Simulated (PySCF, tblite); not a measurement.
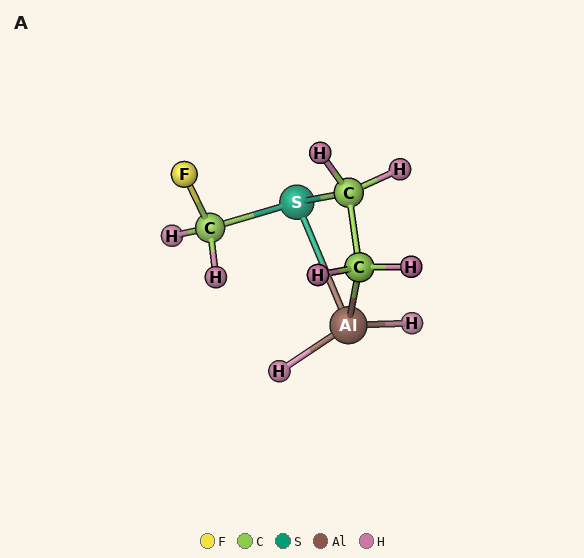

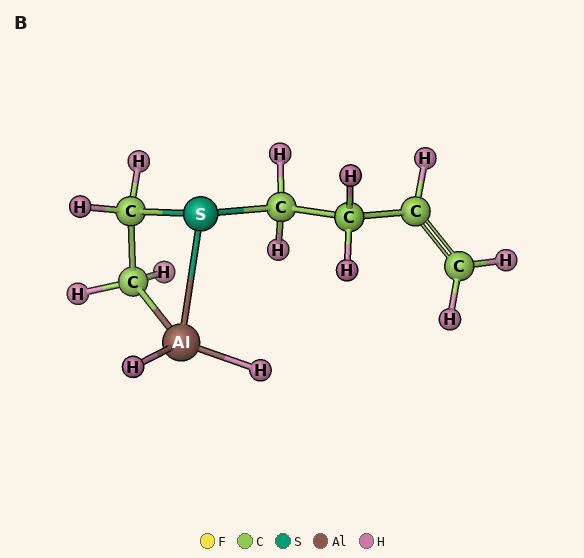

Two related species, optimised with GFN2-xTB; properties computed with PySCF 2.14.0. Both: charge 0, singlet.

Question: Identify both.

Answer: A is C3H8AlFS, B is C6H13AlS.

Compare them. With PBE0/pcSseg-1: dipole moment (D), HOMO–LUMO gap (eV), HOMO energy (Kohn–Sham orbital) (eV), shielding of Al (ppm), Hirshfeld charge of Al (e), IAO charge of Al (e). With GFN2-xTB: mean Al–C length (Å), mean Al–H length (Å), mean Al–S length (Å).

| quantity | A | B |
| --- | --- | --- |
| dipole moment (D) | 1.15 | 2.92 |
| HOMO–LUMO gap (eV) | 7.27 | 7.15 |
| HOMO energy (Kohn–Sham orbital) (eV) | −7.53 | −7.26 |
| shielding of Al (ppm) | 387.6 | 382.6 |
| Hirshfeld charge of Al (e) | 0.35 | 0.34 |
| IAO charge of Al (e) | 0.57 | 0.56 |
| mean Al–C length (Å) | 2.025 | 2.032 |
| mean Al–H length (Å) | 1.555 | 1.555 |
| mean Al–S length (Å) | 2.510 | 2.492 |

Each is one conformer, and GFN2-xTB frequency runs at these geometries show minima.

The geometry is semi-empirical. Around Al such bond lengths and angles can be off by a tenth of an ångström or more and by several degrees, and values that hang on the shape move with them.

Wall times with 14 to 21 atoms in the input: PBE0/pcSseg-1 NMR shielding in PySCF (2 runs), 35 to 80 s each. They ran on one thread of Arm Neoverse N1. The times give a sense of scale. The hosts were shared with other jobs.
